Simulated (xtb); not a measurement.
Polarizability calculation, with input and output: GaBrCl₂

GaBrCl₂, computed with PTB (xtb 6.7.1 later snapshot).

The geometry comes from this level: PBE0-D4/def2-TZVP.

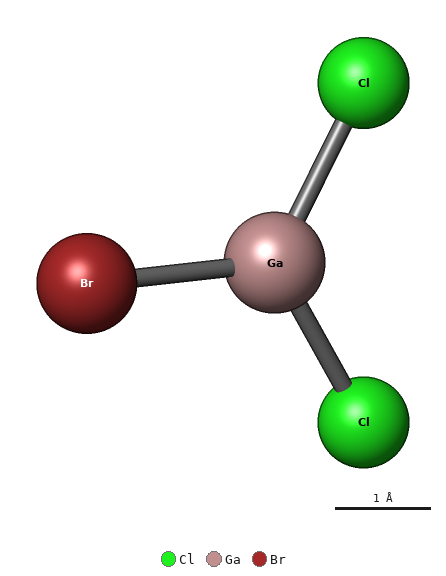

*The structure as given in the input (ball-and-stick view, seen at a tilt). Sticks mark near contacts.*

Bond lengths as drawn: Br–Ga 2.25 Å and Cl–Ga 2.11 Å.

## Input (mol.xyz)
```
4

Cl     1.295400     0.319700     1.662100
Ga     0.025200    -0.037100     0.009600
Cl    -0.400600    -2.030300    -0.554000
Br    -0.864600     1.687400    -1.138000
```

Command:
```bash
xtb mol.xyz --ptb --alpha --parallel 1 > xtb.out
```

## Output
```
* xtb version 6.7.1
   ID    Z sym.   atoms
    1   17 Cl     1, 3
    2   31 Ga     2
    3   35 Br     4

           -------------------------------------------------
          |                Calculation Setup                |
           -------------------------------------------------

          program call               : xtb mol.xyz --ptb --alpha --parallel 1
          coordinate file            : mol.xyz
          omp threads                :                     1

           -------------------------------------------------
          |                      P T B                      |
           -------------------------------------------------

                              @@@ @

          ...................................................
          :                      SETUP                      :
          :.................................................:
          :  # atomic orbitals                  52          :
          :  # shells                           20          :
          :  # electrons                        24          :
          :  # open shells                       0          :
          :  max. iterations                     2          :
          :  Hamiltonian                       PTB          :
          :  PC potential                    false          :
          :  electronic temp.          300.0000000     K    :
          :  -> integral cutoff          0.2500000E+02      :
          :  verbosity level                     2          :
          ...................................................

          --- Calculation progress: ---
              1st iteration...
              2nd iteration...
          --- Two-step SCF done. ---

           -------------------------------------------------
          |                Property Printout                |
           -------------------------------------------------

    * Orbital Energies and Occupations

         #    Occupation            Energy/Eh            Energy/eV
      -------------------------------------------------------------
         1        2.0000           -0.9868475             -26.8535
         2        2.0000           -0.9822512             -26.7284
         3        2.0000           -0.9632102             -26.2103
         4        2.0000           -0.6415442             -17.4573
         5        2.0000           -0.5236853             -14.2502
         6        2.0000           -0.5135358             -13.9740
         7        2.0000           -0.4780857             -13.0094
         8        2.0000           -0.4717696             -12.8375
         9        2.0000           -0.4632525             -12.6057
        10        2.0000           -0.4606892             -12.5360
        11        2.0000           -0.4399556             -11.9718
        12        2.0000           -0.4388472             -11.9416 (HOMO)
        13                          0.0200604               0.5459 (LUMO)
        14                          0.0472605               1.2860
        15                          0.1188994               3.2354
        16                          0.1309473               3.5633
        17                          0.1905557               5.1853
        18                          0.1949980               5.3062
        19                          0.2007134               5.4617
        20                          0.2075916               5.6489
        21                          0.2184015               5.9430
        22                          0.2257194               6.1421
        23                          0.2259704               6.1490
       ...                                ...                  ...
        52                         60.8209017            1655.0210
      -------------------------------------------------------------
                  HL-Gap            0.4589076 Eh           12.4875 eV
             Fermi-level            0.0000000 Eh            0.0000 eV

    * Atomic partial charges (q)     Shell populations (p)
    ------------------------------------------------------------------------------------
      #  sym   q                     1          2          3          4          5
    ------------------------------------------------------------------------------------
      1  Cl   -0.04931               1.27221    0.49824    4.03760    1.21552    0.02575
      2  Ga    0.09573               0.55271    0.18941    1.05537    0.33755    0.76923
      3  Cl   -0.05201               1.27378    0.49892    4.03781    1.21575    0.02575
      4  Br    0.00559               1.39617    0.39220    3.98466    1.18185    0.03952
    ------------------------------------------------------------------------------------
      total:   0.00000

Wiberg/Mayer (AO) data.
largest (>0.10) Wiberg bond orders for each atom

 ---------------------------------------------------------------------------
     #   Z sym  total        # sym  WBO       # sym  WBO       # sym  WBO
 ---------------------------------------------------------------------------
     1  17      1.173 --     2      1.054
     2  31      3.257 --     4      1.158     1      1.054     3      1.045
     3  17      1.164 --     2      1.045
     4  35      1.287 --     2      1.158
 ---------------------------------------------------------------------------

Topologies differ in total number of bonds
Writing topology from bond orders to xtbtopo.mol

 --------------------------------------
    Molecular dipole moment (a.u.)
    X        Y        Z
 --------------------------------------
   -0.0596   0.1256  -0.0786
 --------------------------------------
    Total dipole moment (a.u. / Debye):
    0.1597   0.4059

 --------------------------------------
    Molecular quadrupole tensor: (a.u.)
         X         Y         Z
    X    1.8302
    Y   -1.4802   -1.8735
    Z   -5.5668   -1.9951    0.0433

 --------------------------------------
    Numerical polarizability tensor: (a.u.)
         X         Y         Z
    X   45.3877   -1.3270    9.2235
    Y   -1.3270   57.9837   -1.6475
    Z    9.2235   -1.6475   50.2617
 --------------------------------------
    Total isotropic dipole polarizability (a.u. / Å³):
   51.2110   7.5887

------------------------------------------------------------------------
------------------------------------------------------------------------
 total:
 *  cpu-time:     0 d,  0 h,  0 min,  0.015 sec
 * ratio c/w:     1.000 speedup
 SCF:
 *  cpu-time:     0 d,  0 h,  0 min,  0.013 sec
 * ratio c/w:     1.000 speedup
```

## Standard error
```
normal termination of xtb
```

## Results in brief

| quantity | value |
| --- | --- |
| outcome | converged |
| electrons treated | 24 |
| HOMO | −11.94 eV |
| LUMO | 0.55 eV |
| dipole moment | 0.41 D |
| hardware | 1 thread of Arm Neoverse V1, 24 GiB of memory available, shared host |
| peak memory | 0.076 GiB |
